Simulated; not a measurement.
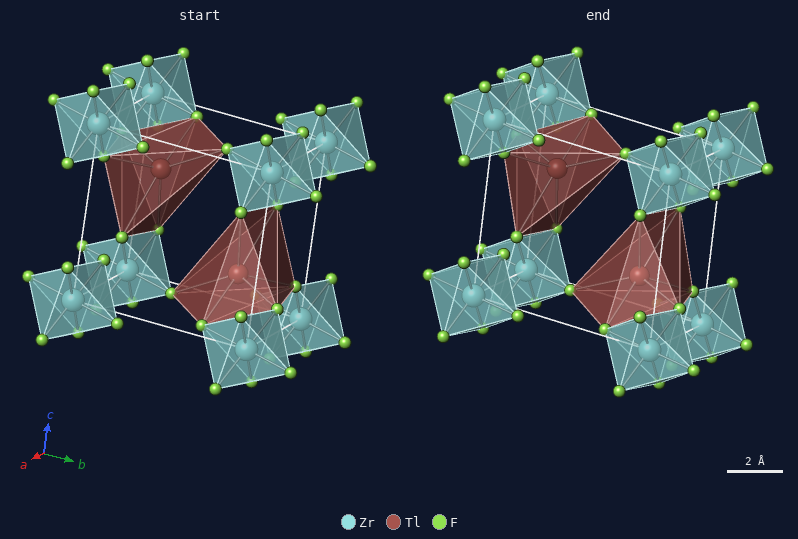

The structure of solid ZrTl2F6 (a generated structure, set up in P-1) (coarse preliminary run) before (left) and after (right) a relaxation, at one scale.

A polyhedral model of the cell of the calculation, seen slightly off an axis.

These are results of DFT PBE, scalar-relativistic, plane waves, PAW, not measurements.

The input:
```yaml
crystal:
  lattice:
    - [2.9975276389, 5.9280175399, 0.248302354]
    - [-6.7337507893, 0.1365794775, -0.1297837234]
    - [0.2598078738, -3.8757247144, 5.5678621458]
  atoms:
    - { symbol: Zr, position: [0.0, 0.0, 0.0] }
    - { symbol: Tl, position: [0.5685298509, 0.7750332016, 0.291186148] }
    - { symbol: Tl, position: [0.4314701491, 0.2249667984, 0.708813852] }
    - { symbol: F, position: [0.9711925763, 0.1312930093, 0.257600592] }
    - { symbol: F, position: [0.0288074237, 0.8687069907, 0.742399408] }
    - { symbol: F, position: [0.3486956712, 0.0409215153, 0.255447192] }
    - { symbol: F, position: [0.6513043288, 0.9590784847, 0.744552808] }
    - { symbol: F, position: [0.2047398462, 0.3217273546, 0.990621088] }
    - { symbol: F, position: [0.7952601538, 0.6782726454, 0.009378912] }
basis:
  ecutwfc: 420
kpoints:
  mp_grid: { grid: [4, 4, 4] }
hamiltonian:
  xc: pbe
scf:
  occupations: { method: gaussian, width: 0.1 }
  lower_state_search: "off"
output:
  forces: true
  stress: true
  eigenvalues: true
relax:
  adjacent_minimum: "off"
  f_tol: 0.04
  max_steps: 70
  cell: { stress_tol: 0.4 }
```

Command:
```bash
dft run input.yaml --threads 1 --pin off --max-ram 2048MiB --backend cpu --events-out ev --progress --plain --runs-dir out
```

Q: What changed between the two?

A: The run was cut off at its time limit before the relaxation converged, so the last structure is only a point on the way. Over 3 geometry steps the energy falls by 0.4 meV per atom. Largest force component: 0.019 eV/Å at the start, 0.072 eV/Å at the end. Pressure: 0.25 GPa at the start and −0.16 GPa at the end. The largest moves relative to the cell, 0.18 Å, are those of F8 and F9. F8 goes along [1 0 1]. Largest moves by element: F 0.18 Å, Tl 0.05 Å. Zr stays in place. The volume changes by +2.9 %, with a 6.647 → 6.659 Å (+0.2 %), b 6.736 → 6.885 Å (+2.2 %), c 6.789 → 6.712 Å (−1.1 %), α 93.8° → 96.6°, β 117.5° → 114.8°, γ 115.7° → 115.2°. Near-neighbour distances that change, for instance: Tl2–F9 3.115 → 3.019 Å, Tl2–F4 2.836 → 2.811 Å, Tl2–F5 2.928 → 2.903 Å, Tl2–F8 2.751 → 2.775 Å. The space group stays P-1 (No. 2). Cost: 99 s on 1 thread of Intel(R) Xeon(R) Platinum 8259CL CPU @ 2.50GHz (Skylake/Cascade Lake), on a shared host, peak memory 0.79 GiB.
